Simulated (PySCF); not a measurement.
# NMR shielding calculation, with input and output: CH5Cl2PSi

CH5Cl2PSi, computed with GIAO B3LYP/pcSseg-1 NMR shielding, non-relativistic, IEF-PCM dimethylsulfoxide (PySCF 2.14.0).

The geometry comes from this level: GFN2-xTB. Figures and captions count atoms from 1; the log counts them from 0 in places.

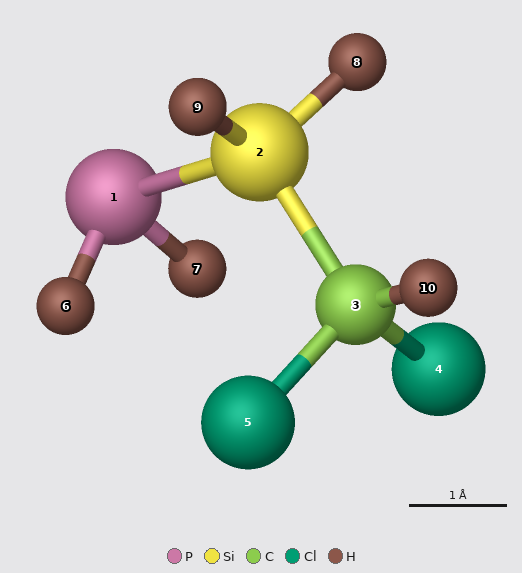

Fig. 1: The input geometry (ball-and-stick view, seen at a tilt; atoms are numbered from 1 in the order of the input). Bond lengths as drawn: C–Cl 1.78 Å, C–H 1.09 Å, C–Si 1.94 Å, H–P 1.39 Å, H–Si 1.46 Å and P–Si 2.23 Å.

### Summary

```json
{"quantity": "outcome", "value": "converged"}
{"quantity": "total energy", "value": "−1592.364198 hartree"}
{"quantity": "HOMO", "value": "−7.44 eV"}
{"quantity": "LUMO", "value": "−0.43 eV"}
{"quantity": "dipole moment", "value": "1.83 D"}
{"quantity": "isotropic shielding, P", "value": "622.3 ppm"}
{"quantity": "isotropic shielding, Si", "value": "360.9 ppm"}
{"quantity": "isotropic shielding, C", "value": "103.9 ppm"}
{"quantity": "isotropic shielding, Cl", "value": "727.8 ppm"}
{"quantity": "isotropic shielding, H", "value": "25.5 to 30.1 ppm"}
{"quantity": "hardware", "value": "1 CPU thread, shared host"}
{"quantity": "wall time", "value": "7.8 s"}
{"quantity": "peak memory", "value": "0.77 GiB"}
```

### The input
```
{"job": {"xc": "B3LYP", "basis": "pcSseg-1", "solvent": "dimethylsulfoxide", "kind": "nmr", "pop": false}, "charge": 0, "multiplicity": 1}
P      2.098951     0.496199     0.120189
Si     0.270069    -0.619361     0.748511
C     -1.282425    -0.103058    -0.291193
Cl    -0.992572    -0.446161    -2.010561
Cl    -1.601228     1.631450    -0.072690
H      1.483728     1.737991     0.096102
H      1.901713     0.300019    -1.237631
H      0.418161    -2.055378     0.514052
H     -0.086967    -0.315086     2.133712
H     -2.200548    -0.621960    -0.023020
```

The first line tells a small driver script what to run in PySCF; the rest is the geometry in Å.

Launch command:
```bash
OMP_NUM_THREADS=1 python <driver script> task.json out
```

### Log
```
coarse grid: 10688 points
cycle   1  E = -1592.3215849915  dE =  2.831e-01  |g| = 2.951e-01  |ddm| = 2.890e+00
cycle   2  E = -1592.3022251148  dE =  1.936e-02  |g| = 4.218e-01  |ddm| = 7.041e-01
cycle   3  E = -1592.3446528277  dE = -4.243e-02  |g| = 5.452e-02  |ddm| = 3.939e-01
cycle   4  E = -1592.3453114711  dE = -6.586e-04  |g| = 2.070e-02  |ddm| = 6.981e-02
cycle   5  E = -1592.3454079173  dE = -9.645e-05  |g| = 2.189e-03  |ddm| = 2.082e-02
cycle   6  E = -1592.3454090780  dE = -1.161e-06  |g| = 7.768e-04  |ddm| = 4.143e-03
final grid: 85416 points
cycle   7  E = -1592.3641953003  dE = -1.153e-05  |g| = 3.103e-03  |ddm| = 1.569e-02
cycle   8  E = -1592.3641931560  dE =  2.144e-06  |g| = 4.327e-03  |ddm| = 6.934e-03
cycle   9  E = -1592.3641975450  dE = -4.389e-06  |g| = 5.744e-04  |ddm| = 3.759e-03
cycle  10  E = -1592.3641976277  dE = -8.269e-08  |g| = 1.033e-04  |ddm| = 7.597e-04
cycle  11  E = -1592.3641976300  dE = -2.337e-09  |g| = 1.308e-05  |ddm| = 1.171e-04
cycle  12  E = -1592.3641976301  dE = -3.911e-11  |g| = 3.783e-06  |ddm| = 2.199e-05
```

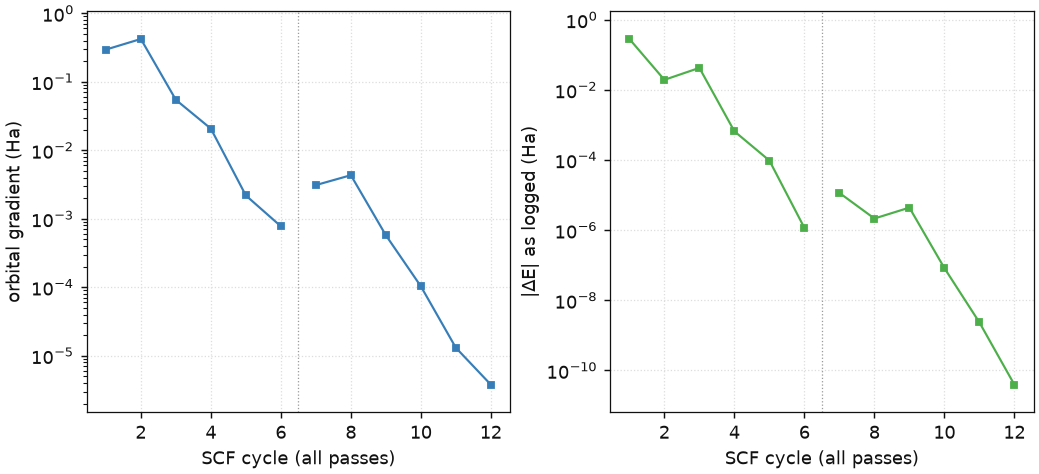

Fig. 2: Convergence of the self-consistent field: orbital gradient and size of the energy change against the SCF cycle. The dotted line marks the change from a coarse to the final integration grid. The first 6 cycles use a coarse grid, the final grid takes over at cycle 7, and the field converges after 12 cycles in all.

```
converged SCF energy = -1592.3641976301

GIAO shielding tensors (ppm)
atom      isotropic    diamagn.    paramagn.     s11        s22        s33       span
  0 P      622.278     966.697    -344.419    556.932    636.105    673.797    116.865
  1 Si     360.913     878.573    -517.660    296.111    374.349    412.278    116.167
  2 C      103.853     250.371    -146.518     60.715    122.252    128.591     67.876
  3 Cl     727.760    1147.318    -419.557    415.410    733.738   1034.133    618.723
  4 Cl     727.801    1147.314    -419.512    415.156    733.815   1034.434    619.278
  5 H       30.064      30.145      -0.081     24.194     28.416     37.583     13.389
  6 H       30.061      30.145      -0.084     24.186     28.418     37.580     13.395
  7 H       27.431      28.591      -1.160     23.188     25.736     33.371     10.183
  8 H       27.433      28.592      -1.159     23.185     25.741     33.373     10.188
  9 H       25.464      28.920      -3.456     20.561     25.204     30.628     10.067
```

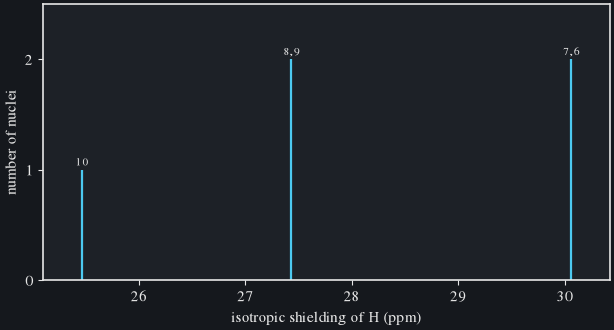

Fig. 3: Isotropic shieldings of the hydrogen nuclei in this fixed geometry, labelled by atom number; shielding grows to the right, so chemical shift grows to the left. The least shielded is H10 (25.5 ppm), the most shielded H6 (30.1 ppm).

Hardware: one thread of Intel Xeon 6975P-C. The machine was shared with other jobs.
